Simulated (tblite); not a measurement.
# GFN2-xTB run of Si2H5SF (SMILES F[SiH2]S[SiH3])

What is the electronic atomisation energy of Si2H5SF at GFN2-xTB? 

Program for the calculation: tblite 0.8.0.

20 further runs of the same task are left out: 20 set aside as unsound or not needed.

## Step 1: The system as given

Si2H5SF: 9 atoms, total charge 0, spin state singlet. SMILES: `F[SiH2]S[SiH3]`. Geometry: optimised at GFN2-xTB. This is one conformer, not always the lowest.

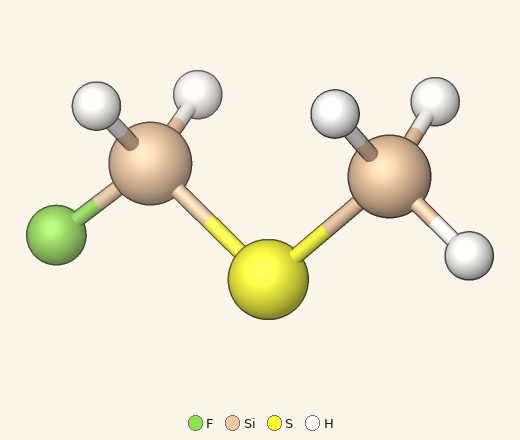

Viewed from a chosen angle; fluorine green, silicon light orange, sulfur yellow, hydrogen white.

## Step 2: Vibrational wavenumbers at GFN2-xTB

input.xyz

```xyz
9
start geometry
F     -1.954902     2.371766     0.306932
Si    -0.614789     1.503274     0.240776
S     -1.234494    -0.490863    -0.193598
Si     0.618732    -1.580373    -0.240942
H      0.165143     2.055136    -0.848251
H     -0.018650     1.587746     1.558478
H      1.262152    -1.447870     1.061038
H      1.462496    -1.006344    -1.282694
H      0.188610    -2.934973    -0.532939
```

xtb_job.py

```python
import json
import numpy as np
from tblite.interface import Calculator
from tblite.interface import symbols_to_numbers
from ase.data import atomic_masses

symbols = list(map(str, np.loadtxt("input.xyz", skiprows=2, usecols=0, dtype=str, ndmin=1)))
numbers = np.array(symbols_to_numbers(symbols))
positions = np.loadtxt("input.xyz", skiprows=2, usecols=(1, 2, 3), ndmin=2) / 0.52917721

tb = Calculator("GFN2-xTB", numbers, positions, charge=0, uhf=0)
tb.set("verbosity", 0)
tb.set("accuracy", 0.01)
res = tb.singlepoint()
h = 0.005  # bohr
n = positions.size
H, D = np.zeros((n, n)), np.zeros((n, 3))
for a in range(n):
    g, d = [], []
    for sign in (1, -1):
        x = positions.ravel().copy()
        x[a] += sign * h
        tb.update(x.reshape(-1, 3))
        y = tb.singlepoint()
        g.append(y.get('gradient').ravel())
        d.append(y.get('dipole'))
    H[a], D[a] = (g[0] - g[1]) / (2 * h), (d[0] - d[1]) / (2 * h)
mass = np.repeat(atomic_masses[numbers], 3)
H = (H + H.T) / 2 / np.sqrt(np.outer(mass, mass))
# project out translations and rotations
com = positions - atomic_masses[numbers] @ positions / atomic_masses[numbers].sum()
T = [np.tile(v, len(numbers)) for v in np.eye(3)] + [np.cross(com, v).ravel() for v in np.eye(3)]
U, sv, _ = np.linalg.svd((np.array(T) * np.sqrt(mass)).T)
Q = U[:, (sv > 1e-3 * sv.max()).sum():]
w, V = np.linalg.eigh(Q.T @ H @ Q)
freq = np.sign(w) * np.sqrt(np.abs(w)) * 5140.487
inten = (((Q @ V).T / np.sqrt(mass)) @ D) ** 2
inten = inten.sum(axis=1) * 974.88
print(f"E = {res.get('energy'):.8f} Eh, max gradient {np.abs(res.get('gradient')).max():.2e} Eh/bohr")
print("mode   frequency/cm^-1   IR/(km/mol)")
for i, (v, s) in enumerate(zip(freq, inten), 1):
    print(f"{i:4d} {v:14.2f} {s:14.3f}")
zpe = freq[freq > 0].sum() / 2 / 219474.63
print(f"imaginary modes: {(freq < -10).sum()}, zero-point energy {zpe:.6f} Eh = {zpe * 2625.4996:.4f} kJ/mol")
out = {k: np.asarray(res.get(k)).tolist() for k in ("energy", "gradient", "charges", "dipole", "orbital-energies", "orbital-occupations")}
out.update(symbols=symbols, positions=(positions * 0.529177210903).tolist(), frequencies=freq.tolist(), intensities=inten.tolist(), zpe=zpe)
json.dump(out, open("results.json", "w"))
```

On the command line:

```bash
$ python xtb_job.py
```

The program printed:

```text
E = -14.10674931 Eh, max gradient 2.38e-05 Eh/bohr
mode   frequency/cm^-1   IR/(km/mol)
   1          37.40          0.550
   2          79.91          0.288
   3         107.49          0.002
   4         183.68          6.913
   5         489.71         52.994
   6         493.83         18.108
   7         511.61         67.710
   8         532.99        117.331
   9         573.92          1.317
  10         575.32        121.556
  11         719.77        311.683
  12         744.93        147.381
  13         748.35        295.528
  14         765.87        217.015
  15         789.73        401.696
  16         852.87        236.631
  17        2297.33        262.838
  18        2309.58        127.179
  19        2367.50        349.652
  20        2376.29        112.350
  21        2388.39        189.426
imaginary modes: 0, zero-point energy 0.045441 Eh = 119.3063 kJ/mol
```

Run time: 1.3 s. Hardware: 1 thread of Intel Xeon at 2.50GHz (Skylake/Cascade Lake), shared host.

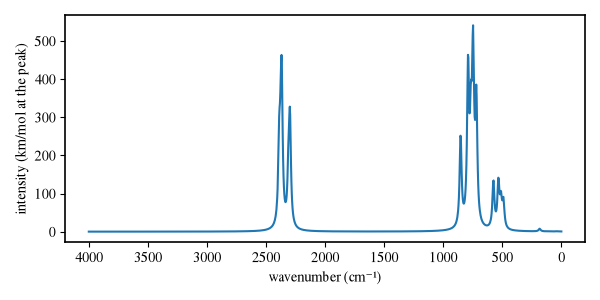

Harmonic infrared spectrum, unscaled, lines broadened by 10 cm⁻¹.

## Step 3: The F atom: a single-point energy at GFN2-xTB

xtb_job.py

```python
import json
import numpy as np
from ase import Atoms
from tblite.ase import TBLite
from ase.units import kcal, mol as mol_
from ase.units import Debye

system = Atoms(
    symbols=["F"],
    positions=[
        [0.000000, 0.000000, 0.000000],
    ],
)
start = system.get_positions()

system.calc = TBLite(
    method="GFN2-xTB",
    charge=0,
    multiplicity=2,
    accuracy=0.1,
    spin_polarization=1.0,
    verbosity=0,
)
print(f"Energy: {system.get_potential_energy() / (kcal / mol_):.6f} kcal/mol")
print(f"Dipole: {np.linalg.norm(system.get_dipole_moment()) / Debye:.4f} D")
for a, q in zip(system, system.get_charges()):
    print(f"{a.symbol}{a.index + 1} {q:+.4f}")
json.dump(dict(energy=system.get_potential_energy(), forces=system.get_forces().tolist(), dipole=system.get_dipole_moment().tolist(), charges=system.get_charges().tolist(),
               symbols=system.get_chemical_symbols(), start=start.tolist(), final=system.positions.tolist()), open("results.json", "w"))
```

Run the same way, it converges to -4.63430 Eh (log not shown).

## Step 4: The H atom: a single-point energy at GFN2-xTB

calc.py

```python
import json
import numpy as np
from tblite.interface import Calculator
from tblite.interface import symbols_to_numbers

geometry = """
H      0.000000     0.000000     0.000000
"""
lines = [l.split() for l in geometry.strip().splitlines()]
symbols = [l[0] for l in lines]
numbers = np.array(symbols_to_numbers(symbols))
positions = np.array([l[1:4] for l in lines], float) / 0.5291772

tb = Calculator("GFN2-xTB", numbers, positions, charge=0, uhf=1)
tb.set("verbosity", 0)
tb.set("accuracy", 0.1)
tb.add("spin-polarization", 1.0)
sp = tb.singlepoint()

print(f"Energy: {sp.get('energy') * 27.211386:.8f} eV")
eps = np.atleast_2d(sp.get("orbital-energies")) * 27.211386
occ = np.atleast_2d(sp.get("orbital-occupations"))
filled = occ.sum(axis=0) if eps.shape[0] == 1 else occ[0]
homo = np.nonzero(filled > 0.5)[0].max()
print(f"HOMO {eps[0, homo]:.4f} eV")
if homo + 1 < eps.shape[1]:
    print(f"LUMO {eps[0, homo + 1]:.4f} eV, gap {eps[0, homo + 1] - eps[0, homo]:.4f} eV")
mu = sp.get("dipole") * 2.541746
print(f"|mu|: {np.linalg.norm(mu):.4f} D, components " + " ".join(f"{c:.4f}" for c in mu))
q = sp.get("charges")
print("Charges:", " ".join(f"{s}{i + 1}={c:+.4f}" for i, (s, c) in enumerate(zip(symbols, q))))
out = {k: np.asarray(sp.get(k)).tolist() for k in ("energy", "gradient", "charges", "dipole", "orbital-energies", "orbital-occupations")}
out.update(symbols=symbols, positions=(positions * 0.529177210903).tolist())
json.dump(out, open("results.json", "w"))
```

Run the same way, it converges to -0.42930 Eh (log not shown).

## Step 5: The S atom: a single-point energy at GFN2-xTB

script.py

```python
import json
import numpy as np
from tblite.interface import Calculator

symbols = ["S"]
numbers = np.array([16])
positions = np.array([  # bohr
    [0.000000, 0.000000, 0.000000],
])

xtb = Calculator("GFN2-xTB", numbers, positions, charge=0, uhf=2)
xtb.set("verbosity", 0)
xtb.set("accuracy", 0.1)
xtb.add("spin-polarization", 1.0)
sp = xtb.singlepoint()

print(f"E(total): {sp.get('energy') * 627.5095:.8f} kcal/mol")
eps = np.atleast_2d(sp.get("orbital-energies")) * 27.211386
occ = np.atleast_2d(sp.get("orbital-occupations"))
filled = occ.sum(axis=0) if eps.shape[0] == 1 else occ[0]
homo = np.nonzero(filled > 0.5)[0].max()
print(f"HOMO {eps[0, homo]:.4f} eV")
if homo + 1 < eps.shape[1]:
    print(f"LUMO {eps[0, homo + 1]:.4f} eV, gap {eps[0, homo + 1] - eps[0, homo]:.4f} eV")
mu = sp.get("dipole") * 2.541746
print(f"dipole: {np.linalg.norm(mu):.4f} D, components " + " ".join(f"{c:.4f}" for c in mu))
q = sp.get("charges")
print("Charges:", " ".join(f"{s}{i + 1}={c:+.4f}" for i, (s, c) in enumerate(zip(symbols, q))))
out = {k: np.asarray(sp.get(k)).tolist() for k in ("energy", "gradient", "charges", "dipole", "orbital-energies", "orbital-occupations")}
out.update(symbols=symbols, positions=(positions * 0.529177210903).tolist())
json.dump(out, open("results.json", "w"))
```

Run the same way, it converges to -3.17746 Eh (log not shown).

## Step 6: The Si atom: the energy at GFN2-xTB

molecule.xyz

```xyz
1

Si     0.000000     0.000000     0.000000
```

script.py

```python
"""GFN2-xTB single point"""
import json
import numpy as np
from tblite.interface import Calculator
from tblite.interface import symbols_to_numbers

symbols = list(map(str, np.loadtxt("molecule.xyz", skiprows=2, usecols=0, dtype=str, ndmin=1)))
numbers = np.array(symbols_to_numbers(symbols))
positions = np.loadtxt("molecule.xyz", skiprows=2, usecols=(1, 2, 3), ndmin=2) / 0.5291772

calculator = Calculator("GFN2-xTB", numbers, positions, charge=0, uhf=2)
calculator.set("verbosity", 0)
calculator.set("accuracy", 0.1)
calculator.add("spin-polarization", 1.0)
result = calculator.singlepoint()

print(f"E(total): {result.get('energy') * 627.5095:.8f} kcal/mol")
eps = np.atleast_2d(result.get("orbital-energies")) * 27.211386
occ = np.atleast_2d(result.get("orbital-occupations"))
filled = occ.sum(axis=0) if eps.shape[0] == 1 else occ[0]
homo = np.nonzero(filled > 0.5)[0].max()
print("  MO   occupation   energy/eV")
for i in range(max(0, homo - 4), min(eps.shape[1], homo + 5)):
    print(f"{i + 1:4d} {filled[i]:10.4f} {eps[0, i]:12.4f}")
mu = result.get("dipole") * 2.541746
print(f"Dipole moment: {np.linalg.norm(mu):.4f} D, components " + " ".join(f"{c:.4f}" for c in mu))
q = result.get("charges")
print("Charges:", " ".join(f"{s}{i + 1}={c:+.4f}" for i, (s, c) in enumerate(zip(symbols, q))))
out = {k: np.asarray(result.get(k)).tolist() for k in ("energy", "gradient", "charges", "dipole", "orbital-energies", "orbital-occupations")}
out.update(symbols=symbols, positions=(positions * 0.529177210903).tolist())
json.dump(out, open("results.json", "w"))
```

Run the same way, it converges to -1.59836 Eh (log not shown).

## Step 7: Summary of results

At GFN2-xTB:

| quantity | value |
| --- | --- |
| molecule: total energy | -14.10675 Eh |
| molecule: dipole moment | 4.09 D |
| molecule: HOMO energy | -10.36 eV |
| molecule: LUMO energy | -5.94 eV |
| molecule: HOMO–LUMO gap | 4.41 eV |
| molecule: largest force on an atom | 0.001 eV/Å |
| molecule: lowest harmonic wavenumber | 37 cm⁻¹ |
| molecule: highest harmonic wavenumber | 2388 cm⁻¹ |
| molecule: zero-point energy | 119.3 kJ/mol |
| F atom: total energy | -4.63430 Eh |
| F atom: dipole moment | 0.00 D |
| F atom: largest force on an atom | 0.000 eV/Å |
| H atom: total energy | -0.42930 Eh |
| H atom: dipole moment | 0.00 D |
| H atom: HOMO energy (as the program lists it) | -12.66 eV |
| H atom: largest force on an atom | 0.000 eV/Å |
| S atom: total energy | -3.17746 Eh |
| S atom: dipole moment | 0.00 D |
| S atom: HOMO energy (as the program lists it) | -12.22 eV |
| S atom: LUMO energy (as the program lists it) | -1.08 eV |
| S atom: largest force on an atom | 0.000 eV/Å |
| Si atom: total energy | -1.59836 Eh |
| Si atom: dipole moment | 0.00 D |
| Si atom: HOMO energy (as the program lists it) | -5.62 eV |
| Si atom: LUMO energy (as the program lists it) | 0.28 eV |
| Si atom: largest force on an atom | 0.000 eV/Å |
| electronic atomisation energy | 25.900 eV |

What this shows: Taking the molecule apart into free atoms costs 25.90 eV (597 kcal/mol), before zero-point energy and without spin-orbit coupling. Tight-binding and semi-empirical models aren't fitted to free atoms, so this value can be far from the true one. All 21 modes (molecule) are real, so the shape is a minimum at this level.
